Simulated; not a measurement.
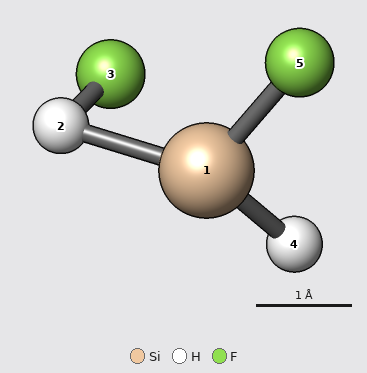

**Figure 1.** The structure as given in the input (ball-and-stick view, seen at a tilt; atoms are numbered from 1 in the order of the input).

## Molecular dynamics of SiH2F2 (part 1 of 5)

SiH2F2, computed with RKS PBE0-D4/def2-SVP.

It belongs to a series of runs on one base structure; here: dynamics from the highest image of the converged band. Figures and captions count atoms from 1; the log counts them from 0 in places.

## Output
```
Engine: dft, aarch64-unknown-linux-gnu
Functional definition: PBE0
  parameter a = 0.25
  parameter kappa = 0.804
  parameter beta = 0.06672455060314922
  exchange = (1 - a)*pbe_x(kappa = kappa, mu = beta*pi^2/3) + a*exact_x
  correlation = pbe_c(beta = beta)
560 factors; integrals over basis functions are off by at most 3.6e-4 eV
mean field evaluation 1: about -13325.6707 eV, gradient 3.6e1 eV
mean field evaluation 2: about -13321.3444 eV, gradient 6.4e1 eV
mean field evaluation 4: about -13327.7687 eV, gradient 3.0e0 eV
mean field evaluation 8: about -13327.7895 eV, gradient 6.3e-2 eV
mean field evaluation 16: about -13327.7895 eV, gradient 2.3e-5 eV
mean field -13327.78951860 eV, -489.7872309083 hartree, gradient 2.3e-5 eV, S^2 0.000000; 0 other end points of the search recorded, 0 dependent functions left out
the calculation of the forces begins
reference -13327.78953778 eV, -489.7872316133 hartree; 17, 17 occupied and 39, 39 virtual orbitals, 560 factors
md step     0: t =     0.00 fs  T =   300.0 K  F+E_penalty+E_count = -13327.83721135 eV  E_kin = 0.116334 eV  conserved = -13327.72087735 eV  (24 SCF iters)
these checks for a lower state are left out or cut short: starts, cluster_reference, orbital_swaps, neighbouring_geometries, increment
560 factors; integrals over basis functions are off by at most 3.5e-4 eV
mean field -13327.78952876 eV, -489.7872312817 hartree, gradient 7.6e-6 eV, S^2 0.000000; 0 other end points of the search recorded, 0 dependent functions left out
the calculation of the forces begins
reference -13327.78954793 eV, -489.7872319860 hartree; 17, 17 occupied and 39, 39 virtual orbitals, 560 factors
md step     1: t =     0.50 fs  T =   299.9 K  F+E_penalty+E_count = -13327.83717065 eV  E_kin = 0.116308 eV  conserved = -13327.72086251 eV  (28 SCF iters)
[... from here on the SCF iterations and repeated set-up lines of each step are left out, up to the last step ...]
md step     2: t =     1.00 fs  T =   302.0 K  F+E_penalty+E_count = -13327.83795438 eV  E_kin = 0.117119 eV  conserved = -13327.72083505 eV  (28 SCF iters)
md step     3: t =     1.50 fs  T =   307.3 K  F+E_penalty+E_count = -13327.83997139 eV  E_kin = 0.119176 eV  conserved = -13327.72079526 eV  (27 SCF iters)
md step     4: t =     2.00 fs  T =   317.4 K  F+E_penalty+E_count = -13327.84382671 eV  E_kin = 0.123082 eV  conserved = -13327.72074471 eV  (27 SCF iters)
md step     5: t =     2.50 fs  T =   334.3 K  F+E_penalty+E_count = -13327.85030072 eV  E_kin = 0.129616 eV  conserved = -13327.72068512 eV  (27 SCF iters)
md step     6: t =     3.00 fs  T =   360.3 K  F+E_penalty+E_count = -13327.86032374 eV  E_kin = 0.139706 eV  conserved = -13327.72061811 eV  (28 SCF iters)
md step     7: t =     3.50 fs  T =   398.2 K  F+E_penalty+E_count = -13327.87495570 eV  E_kin = 0.154412 eV  conserved = -13327.72054416 eV  (27 SCF iters)
md step     8: t =     4.00 fs  T =   451.1 K  F+E_penalty+E_count = -13327.89538231 eV  E_kin = 0.174920 eV  conserved = -13327.72046256 eV  (28 SCF iters)
md step     9: t =     4.50 fs  T =   522.4 K  F+E_penalty+E_count = -13327.92293228 eV  E_kin = 0.202561 eV  conserved = -13327.72037162 eV  (28 SCF iters)
md step    10: t =     5.00 fs  T =   615.9 K  F+E_penalty+E_count = -13327.95911223 eV  E_kin = 0.238843 eV  conserved = -13327.72026958 eV  (28 SCF iters)
md step    11: t =     5.50 fs  T =   736.2 K  F+E_penalty+E_count = -13328.00564528 eV  E_kin = 0.285489 eV  conserved = -13327.72015609 eV  (28 SCF iters)
md step    12: t =     6.00 fs  T =   888.3 K  F+E_penalty+E_count = -13328.06449126 eV  E_kin = 0.344457 eV  conserved = -13327.72003430 eV  (28 SCF iters, 3 dispersion substeps)
md step    13: t =     6.50 fs  T =  1077.7 K  F+E_penalty+E_count = -13328.13781908 eV  E_kin = 0.417908 eV  conserved = -13327.71991146 eV  (28 SCF iters, 3 dispersion substeps)
md step    14: t =     7.00 fs  T =  1310.3 K  F+E_penalty+E_count = -13328.22791017 eV  E_kin = 0.508110 eV  conserved = -13327.71980053 eV  (28 SCF iters, 3 dispersion substeps)
md step    15: t =     7.50 fs  T =  1591.8 K  F+E_penalty+E_count = -13328.33698029 eV  E_kin = 0.617261 eV  conserved = -13327.71971886 eV  (28 SCF iters, 3 dispersion substeps)
md step    16: t =     8.00 fs  T =  1927.0 K  F+E_penalty+E_count = -13328.46692794 eV  E_kin = 0.747240 eV  conserved = -13327.71968749 eV  (28 SCF iters, 3 dispersion substeps)
md step    17: t =     8.50 fs  T =  2319.1 K  F+E_penalty+E_count = -13328.61902006 eV  E_kin = 0.899289 eV  conserved = -13327.71973082 eV  (25 SCF iters, 3 dispersion substeps)
md step    18: t =     9.00 fs  T =  2768.7 K  F+E_penalty+E_count = -13328.79352739 eV  E_kin = 1.073655 eV  conserved = -13327.71987207 eV  (28 SCF iters, 3 dispersion substeps)
md step    19: t =     9.50 fs  T =  3273.0 K  F+E_penalty+E_count = -13328.98934747 eV  E_kin = 1.269209 eV  conserved = -13327.72013823 eV  (28 SCF iters, 3 dispersion substeps)
md step    20: t =    10.00 fs  T =  3824.5 K  F+E_penalty+E_count = -13329.20362630 eV  E_kin = 1.483078 eV  conserved = -13327.72054861 eV  (28 SCF iters, 3 dispersion substeps)
md step    21: t =    10.50 fs  T =  4410.7 K  F+E_penalty+E_count = -13329.43148102 eV  E_kin = 1.710371 eV  conserved = -13327.72111047 eV  (26 SCF iters, 3 dispersion substeps)
md step    22: t =    11.00 fs  T =  5013.4 K  F+E_penalty+E_count = -13329.66592041 eV  E_kin = 1.944114 eV  conserved = -13327.72180653 eV  (26 SCF iters, 3 dispersion substeps)
md step    23: t =    11.50 fs  T =  5610.2 K  F+E_penalty+E_count = -13329.89812474 eV  E_kin = 2.175539 eV  conserved = -13327.72258613 eV  (27 SCF iters, 3 dispersion substeps)
md step    24: t =    12.00 fs  T =  6175.7 K  F+E_penalty+E_count = -13330.11817765 eV  E_kin = 2.394807 eV  conserved = -13327.72337094 eV  (27 SCF iters, 3 dispersion substeps)
md step    25: t =    12.50 fs  T =  6684.5 K  F+E_penalty+E_count = -13330.31617469 eV  E_kin = 2.592110 eV  conserved = -13327.72406450 eV  (27 SCF iters, 3 dispersion substeps)
md step    26: t =    13.00 fs  T =  7114.7 K  F+E_penalty+E_count = -13330.48351650 eV  E_kin = 2.758929 eV  conserved = -13327.72458759 eV  (27 SCF iters, 3 dispersion substeps)
md step    27: t =    13.50 fs  T =  7450.4 K  F+E_penalty+E_count = -13330.61398963 eV  E_kin = 2.889100 eV  conserved = -13327.72488962 eV  (27 SCF iters, 3 dispersion substeps)
md step    28: t =    14.00 fs  T =  7683.3 K  F+E_penalty+E_count = -13330.70437940 eV  E_kin = 2.979414 eV  conserved = -13327.72496584 eV  (27 SCF iters, 3 dispersion substeps)
md step    29: t =    14.50 fs  T =  7812.8 K  F+E_penalty+E_count = -13330.75448513 eV  E_kin = 3.029638 eV  conserved = -13327.72484743 eV  (27 SCF iters, 3 dispersion substeps)
md step    30: t =    15.00 fs  T =  7844.8 K  F+E_penalty+E_count = -13330.76666237 eV  E_kin = 3.042074 eV  conserved = -13327.72458809 eV  (27 SCF iters, 3 dispersion substeps)
md step    31: t =    15.50 fs  T =  7790.1 K  F+E_penalty+E_count = -13330.74509819 eV  E_kin = 3.020850 eV  conserved = -13327.72424800 eV  (27 SCF iters, 3 dispersion substeps)
md step    32: t =    16.00 fs  T =  7661.9 K  F+E_penalty+E_count = -13330.69500226 eV  E_kin = 2.971118 eV  conserved = -13327.72388467 eV  (27 SCF iters, 3 dispersion substeps)
md step    33: t =    16.50 fs  T =  7473.9 K  F+E_penalty+E_count = -13330.62178440 eV  E_kin = 2.898244 eV  conserved = -13327.72354069 eV  (27 SCF iters, 3 dispersion substeps)
md step    34: t =    17.00 fs  T =  7238.9 K  F+E_penalty+E_count = -13330.53033720 eV  E_kin = 2.807103 eV  conserved = -13327.72323442 eV  (27 SCF iters, 3 dispersion substeps)
md step    35: t =    17.50 fs  T =  6967.3 K  F+E_penalty+E_count = -13330.42475064 eV  E_kin = 2.701782 eV  conserved = -13327.72296823 eV  (27 SCF iters, 3 dispersion substeps)
md step    36: t =    18.00 fs  T =  6668.3 K  F+E_penalty+E_count = -13330.30858955 eV  E_kin = 2.585843 eV  conserved = -13327.72274697 eV  (23 SCF iters, 3 dispersion substeps)
md step    37: t =    18.50 fs  T =  6350.1 K  F+E_penalty+E_count = -13330.18499550 eV  E_kin = 2.462424 eV  conserved = -13327.72257103 eV  (27 SCF iters, 3 dispersion substeps)
md step    38: t =    19.00 fs  T =  6019.2 K  F+E_penalty+E_count = -13330.05656600 eV  E_kin = 2.334134 eV  conserved = -13327.72243209 eV  (27 SCF iters, 3 dispersion substeps)
md step    39: t =    19.50 fs  T =  5681.3 K  F+E_penalty+E_count = -13329.92540358 eV  E_kin = 2.203089 eV  conserved = -13327.72231498 eV  (24 SCF iters, 3 dispersion substeps)
md step    40: t =    20.00 fs  T =  5341.0 K  F+E_penalty+E_count = -13329.79333172 eV  E_kin = 2.071127 eV  conserved = -13327.72220429 eV  (24 SCF iters, 3 dispersion substeps)
md step    41: t =    20.50 fs  T =  5003.0 K  F+E_penalty+E_count = -13329.66213881 eV  E_kin = 1.940053 eV  conserved = -13327.72208610 eV  (24 SCF iters, 3 dispersion substeps)
md step    42: t =    21.00 fs  T =  4672.4 K  F+E_penalty+E_count = -13329.53379476 eV  E_kin = 1.811846 eV  conserved = -13327.72194921 eV  (24 SCF iters, 3 dispersion substeps)
md step    43: t =    21.50 fs  T =  4355.1 K  F+E_penalty+E_count = -13329.41061569 eV  E_kin = 1.688829 eV  conserved = -13327.72178688 eV  (24 SCF iters, 3 dispersion substeps)
md step    44: t =    22.00 fs  T =  4058.4 K  F+E_penalty+E_count = -13329.29535512 eV  E_kin = 1.573758 eV  conserved = -13327.72159739 eV  (24 SCF iters, 3 dispersion substeps)
md step    45: t =    22.50 fs  T =  3790.3 K  F+E_penalty+E_count = -13329.19120175 eV  E_kin = 1.469814 eV  conserved = -13327.72138751 eV  (27 SCF iters, 3 dispersion substeps)
md step    46: t =    23.00 fs  T =  3559.9 K  F+E_penalty+E_count = -13329.10164323 eV  E_kin = 1.380469 eV  conserved = -13327.72117394 eV  (27 SCF iters, 3 dispersion substeps)
md step    47: t =    23.50 fs  T =  3376.1 K  F+E_penalty+E_count = -13329.03016689 eV  E_kin = 1.309183 eV  conserved = -13327.72098410 eV  (27 SCF iters, 3 dispersion substeps)
md step    48: t =    24.00 fs  T =  3246.7 K  F+E_penalty+E_count = -13328.97985564 eV  E_kin = 1.259004 eV  conserved = -13327.72085158 eV  (27 SCF iters, 3 dispersion substeps)
md step    49: t =    24.50 fs  T =  3177.9 K  F+E_penalty+E_count = -13328.95315135 eV  E_kin = 1.232335 eV  conserved = -13327.72081637 eV  (27 SCF iters, 3 dispersion substeps)
md step    50: t =    25.00 fs  T =  3173.2 K  F+E_penalty+E_count = -13328.95144931 eV  E_kin = 1.230496 eV  conserved = -13327.72095324 eV  (24 SCF iters, 3 dispersion substeps)
md step    51: t =    25.50 fs  T =  3228.8 K  F+E_penalty+E_count = -13328.97339422 eV  E_kin = 1.252051 eV  conserved = -13327.72134299 eV  (27 SCF iters, 3 dispersion substeps)
md step    52: t =    26.00 fs  T =  3330.5 K  F+E_penalty+E_count = -13329.01354852 eV  E_kin = 1.291509 eV  conserved = -13327.72203934 eV  (27 SCF iters, 3 dispersion substeps)
md step    53: t =    26.50 fs  T =  3453.6 K  F+E_penalty+E_count = -13329.06228487 eV  E_kin = 1.339219 eV  conserved = -13327.72306581 eV  (24 SCF iters, 3 dispersion substeps)
md step    54: t =    27.00 fs  T =  3562.5 K  F+E_penalty+E_count = -13329.10584635 eV  E_kin = 1.381475 eV  conserved = -13327.72437089 eV  (24 SCF iters, 3 dispersion substeps)
md step    55: t =    27.50 fs  T =  3614.4 K  F+E_penalty+E_count = -13329.12730655 eV  E_kin = 1.401584 eV  conserved = -13327.72572275 eV  (25 SCF iters, 3 dispersion substeps)
md step    56: t =    28.00 fs  T =  3568.3 K  F+E_penalty+E_count = -13329.11035862 eV  E_kin = 1.383728 eV  conserved = -13327.72663021 eV  (23 SCF iters, 3 dispersion substeps)
md step    57: t =    28.50 fs  T =  3405.5 K  F+E_penalty+E_count = -13329.04695077 eV  E_kin = 1.320566 eV  conserved = -13327.72638492 eV  (23 SCF iters, 3 dispersion substeps)
md step    58: t =    29.00 fs  T =  3154.0 K  F+E_penalty+E_count = -13328.94748179 eV  E_kin = 1.223076 eV  conserved = -13327.72440626 eV  (23 SCF iters, 3 dispersion substeps)
md step    59: t =    29.50 fs  T =  2906.1 K  F+E_penalty+E_count = -13328.84789485 eV  E_kin = 1.126913 eV  conserved = -13327.72098222 eV  (23 SCF iters, 3 dispersion substeps)
md step    60: t =    30.00 fs  T =  2800.2 K  F+E_penalty+E_count = -13328.80357166 eV  E_kin = 1.085851 eV  conserved = -13327.71772023 eV  (23 SCF iters, 3 dispersion substeps)
md step    61: t =    30.50 fs  T =  2959.5 K  F+E_penalty+E_count = -13328.86449074 eV  E_kin = 1.147646 eV  conserved = -13327.71684488 eV  (22 SCF iters, 3 dispersion substeps)
md step    62: t =    31.00 fs  T =  3414.3 K  F+E_penalty+E_count = -13329.04328464 eV  E_kin = 1.324011 eV  conserved = -13327.71927358 eV  (22 SCF iters, 3 dispersion substeps)
md step    63: t =    31.50 fs  T =  4072.2 K  F+E_penalty+E_count = -13329.30272775 eV  E_kin = 1.579109 eV  conserved = -13327.72361918 eV  (23 SCF iters, 3 dispersion substeps)
md step    64: t =    32.00 fs  T =  4766.0 K  F+E_penalty+E_count = -13329.57566010 eV  E_kin = 1.848157 eV  conserved = -13327.72750345 eV  (24 SCF iters, 3 dispersion substeps)
md step    65: t =    32.50 fs  T =  5338.4 K  F+E_penalty+E_count = -13329.79955941 eV  E_kin = 2.070123 eV  conserved = -13327.72943680 eV  (24 SCF iters, 3 dispersion substeps)
md step    66: t =    33.00 fs  T =  5698.9 K  F+E_penalty+E_count = -13329.93931404 eV  E_kin = 2.209930 eV  conserved = -13327.72938443 eV  (24 SCF iters, 3 dispersion substeps)
md step    67: t =    33.50 fs  T =  5831.3 K  F+E_penalty+E_count = -13329.98936283 eV  E_kin = 2.261250 eV  conserved = -13327.72811292 eV  (24 SCF iters, 3 dispersion substeps)
md step    68: t =    34.00 fs  T =  5768.9 K  F+E_penalty+E_count = -13329.96348243 eV  E_kin = 2.237063 eV  conserved = -13327.72641968 eV  (26 SCF iters, 3 dispersion substeps)
md step    69: t =    34.50 fs  T =  5565.9 K  F+E_penalty+E_count = -13329.88315315 eV  E_kin = 2.158341 eV  conserved = -13327.72481259 eV  (24 SCF iters, 3 dispersion substeps)
md step    70: t =    35.00 fs  T =  5277.3 K  F+E_penalty+E_count = -13329.76991687 eV  E_kin = 2.046413 eV  conserved = -13327.72350396 eV  (27 SCF iters, 3 dispersion substeps)
md step    71: t =    35.50 fs  T =  4950.0 K  F+E_penalty+E_count = -13329.64206854 eV  E_kin = 1.919525 eV  conserved = -13327.72254355 eV  (27 SCF iters, 3 dispersion substeps)
md step    72: t =    36.00 fs  T =  4619.4 K  F+E_penalty+E_count = -13329.51320466 eV  E_kin = 1.791293 eV  conserved = -13327.72191154 eV  (27 SCF iters, 3 dispersion substeps)
md step    73: t =    36.50 fs  T =  4306.3 K  F+E_penalty+E_count = -13329.39138220 eV  E_kin = 1.669881 eV  conserved = -13327.72150128 eV  (27 SCF iters, 3 dispersion substeps)
md step    74: t =    37.00 fs  T =  4024.4 K  F+E_penalty+E_count = -13329.28183120 eV  E_kin = 1.560575 eV  conserved = -13327.72125608 eV  (27 SCF iters, 3 dispersion substeps)
md step    75: t =    37.50 fs  T =  3783.5 K  F+E_penalty+E_count = -13329.18831081 eV  E_kin = 1.467172 eV  conserved = -13327.72113867 eV  (27 SCF iters, 3 dispersion substeps)
md step    76: t =    38.00 fs  T =  3588.8 K  F+E_penalty+E_count = -13329.11274677 eV  E_kin = 1.391659 eV  conserved = -13327.72108753 eV  (24 SCF iters, 3 dispersion substeps)
md step    77: t =    38.50 fs  T =  3442.7 K  F+E_penalty+E_count = -13329.05604764 eV  E_kin = 1.335004 eV  conserved = -13327.72104380 eV  (27 SCF iters, 3 dispersion substeps)
md step    78: t =    39.00 fs  T =  3347.6 K  F+E_penalty+E_count = -13329.01907803 eV  E_kin = 1.298122 eV  conserved = -13327.72095632 eV  (27 SCF iters, 3 dispersion substeps)
md step    79: t =    39.50 fs  T =  3307.6 K  F+E_penalty+E_count = -13329.00342535 eV  E_kin = 1.282631 eV  conserved = -13327.72079388 eV  (27 SCF iters, 3 dispersion substeps)
md step    80: t =    40.00 fs  T =  3329.9 K  F+E_penalty+E_count = -13329.01181914 eV  E_kin = 1.291259 eV  conserved = -13327.72056056 eV  (27 SCF iters, 3 dispersion substeps)
md step    81: t =    40.50 fs  T =  3423.8 K  F+E_penalty+E_count = -13329.04799303 eV  E_kin = 1.327684 eV  conserved = -13327.72030917 eV  (28 SCF iters, 3 dispersion substeps)
md step    82: t =    41.00 fs  T =  3599.2 K  F+E_penalty+E_count = -13329.11583385 eV  E_kin = 1.395698 eV  conserved = -13327.72013558 eV  (27 SCF iters, 3 dispersion substeps)
md step    83: t =    41.50 fs  T =  3862.4 K  F+E_penalty+E_count = -13329.21792667 eV  E_kin = 1.497777 eV  conserved = -13327.72014929 eV  (27 SCF iters, 3 dispersion substeps)
md step    84: t =    42.00 fs  T =  4212.5 K  F+E_penalty+E_count = -13329.35394024 eV  E_kin = 1.633512 eV  conserved = -13327.72042853 eV  (28 SCF iters, 3 dispersion substeps)
md step    85: t =    42.50 fs  T =  4637.8 K  F+E_penalty+E_count = -13329.51945316 eV  E_kin = 1.798462 eV  conserved = -13327.72099132 eV  (27 SCF iters, 3 dispersion substeps)
md step    86: t =    43.00 fs  T =  5115.9 K  F+E_penalty+E_count = -13329.70563717 eV  E_kin = 1.983847 eV  conserved = -13327.72179030 eV  (27 SCF iters, 3 dispersion substeps)
md step    87: t =    43.50 fs  T =  5616.0 K  F+E_penalty+E_count = -13329.90048538 eV  E_kin = 2.177756 eV  conserved = -13327.72272935 eV  (27 SCF iters, 3 dispersion substeps)
md step    88: t =    44.00 fs  T =  6104.6 K  F+E_penalty+E_count = -13330.09104175 eV  E_kin = 2.367229 eV  conserved = -13327.72381323 eV  (27 SCF iters, 3 dispersion substeps)
md step    89: t =    44.50 fs  T =  6541.7 K  F+E_penalty+E_count = -13330.26181915 eV  E_kin = 2.536744 eV  conserved = -13327.72507531 eV  (27 SCF iters, 3 dispersion substeps)
md step    90: t =    45.00 fs  T =  6880.0 K  F+E_penalty+E_count = -13330.39444764 eV  E_kin = 2.667930 eV  conserved = -13327.72651802 eV  (27 SCF iters, 3 dispersion substeps)
md step    91: t =    45.50 fs  T =  7068.2 K  F+E_penalty+E_count = -13330.46896292 eV  E_kin = 2.740903 eV  conserved = -13327.72805964 eV  (28 SCF iters, 3 dispersion substeps)
md step    92: t =    46.00 fs  T =  7055.0 K  F+E_penalty+E_count = -13330.46512698 eV  E_kin = 2.735782 eV  conserved = -13327.72934545 eV  (27 SCF iters, 3 dispersion substeps)
md step    93: t =    46.50 fs  T =  6803.1 K  F+E_penalty+E_count = -13330.36772956 eV  E_kin = 2.638099 eV  conserved = -13327.72963038 eV  (26 SCF iters, 3 dispersion substeps)
md step    94: t =    47.00 fs  T =  6316.6 K  F+E_penalty+E_count = -13330.17743760 eV  E_kin = 2.449433 eV  conserved = -13327.72800466 eV  (24 SCF iters, 3 dispersion substeps)
md step    95: t =    47.50 fs  T =  5670.7 K  F+E_penalty+E_count = -13329.92315460 eV  E_kin = 2.198989 eV  conserved = -13327.72416553 eV  (26 SCF iters, 3 dispersion substeps)
md step    96: t =    48.00 fs  T =  5016.7 K  F+E_penalty+E_count = -13329.66476385 eV  E_kin = 1.945395 eV  conserved = -13327.71936886 eV  (25 SCF iters, 3 dispersion substeps)
md step    97: t =    48.50 fs  T =  4532.8 K  F+E_penalty+E_count = -13329.47396262 eV  E_kin = 1.757740 eV  conserved = -13327.71622246 eV  (26 SCF iters, 3 dispersion substeps)
md step    98: t =    49.00 fs  T =  4333.9 K  F+E_penalty+E_count = -13329.39724065 eV  E_kin = 1.680580 eV  conserved = -13327.71666016 eV  (26 SCF iters, 3 dispersion substeps)
md step    99: t =    49.50 fs  T =  4406.9 K  F+E_penalty+E_count = -13329.42892554 eV  E_kin = 1.708905 eV  conserved = -13327.72002020 eV  (26 SCF iters, 3 dispersion substeps)
md step   100: t =    50.00 fs  T =  4631.2 K  F+E_penalty+E_count = -13329.51970282 eV  E_kin = 1.795876 eV  conserved = -13327.72382662 eV  (27 SCF iters, 3 dispersion substeps)
md step   101: t =    50.50 fs  T =  4860.4 K  F+E_penalty+E_count = -13329.61090517 eV  E_kin = 1.884782 eV  conserved = -13327.72612298 eV  (28 SCF iters, 3 dispersion substeps)
md step   102: t =    51.00 fs  T =  4994.8 K  F+E_penalty+E_count = -13329.66342597 eV  E_kin = 1.936890 eV  conserved = -13327.72653562 eV  (27 SCF iters, 3 dispersion substeps)
md step   103: t =    51.50 fs  T =  5001.3 K  F+E_penalty+E_count = -13329.66513932 eV  E_kin = 1.939411 eV  conserved = -13327.72572782 eV  (27 SCF iters, 3 dispersion substeps)
md step   104: t =    52.00 fs  T =  4895.5 K  F+E_penalty+E_count = -13329.62287967 eV  E_kin = 1.898383 eV  conserved = -13327.72449674 eV  (27 SCF iters, 3 dispersion substeps)
md step   105: t =    52.50 fs  T =  4713.7 K  F+E_penalty+E_count = -13329.55124086 eV  E_kin = 1.827890 eV  conserved = -13327.72335118 eV  (27 SCF iters, 3 dispersion substeps)
md step   106: t =    53.00 fs  T =  4493.2 K  F+E_penalty+E_count = -13329.46486640 eV  E_kin = 1.742375 eV  conserved = -13327.72249096 eV  (27 SCF iters, 3 dispersion substeps)
md step   107: t =    53.50 fs  T =  4263.2 K  F+E_penalty+E_count = -13329.37511519 eV  E_kin = 1.653188 eV  conserved = -13327.72192754 eV  (27 SCF iters, 3 dispersion substeps)
md step   108: t =    54.00 fs  T =  4043.4 K  F+E_penalty+E_count = -13329.28955873 eV  E_kin = 1.567952 eV  conserved = -13327.72160673 eV  (27 SCF iters, 3 dispersion substeps)
md step   109: t =    54.50 fs  T =  3845.2 K  F+E_penalty+E_count = -13329.21253104 eV  E_kin = 1.491100 eV  conserved = -13327.72143142 eV  (27 SCF iters, 3 dispersion substeps)
md step   110: t =    55.00 fs  T =  3674.0 K  F+E_penalty+E_count = -13329.14604052 eV  E_kin = 1.424711 eV  conserved = -13327.72132905 eV  (28 SCF iters, 3 dispersion substeps)
```

The PBE0-D4/def2-SVP dynamics run behind this (5 atoms in its input) took 3.3 min of wall time on one thread of Arm Neoverse V2, with a peak memory of 0.098 GiB. Launch command: `dft run input.yaml --threads 1 --pin off --max-ram 2048MiB --backend cpu --events-out ev --progress --plain --runs-dir out`. The host was shared with other jobs. The program was a development build.
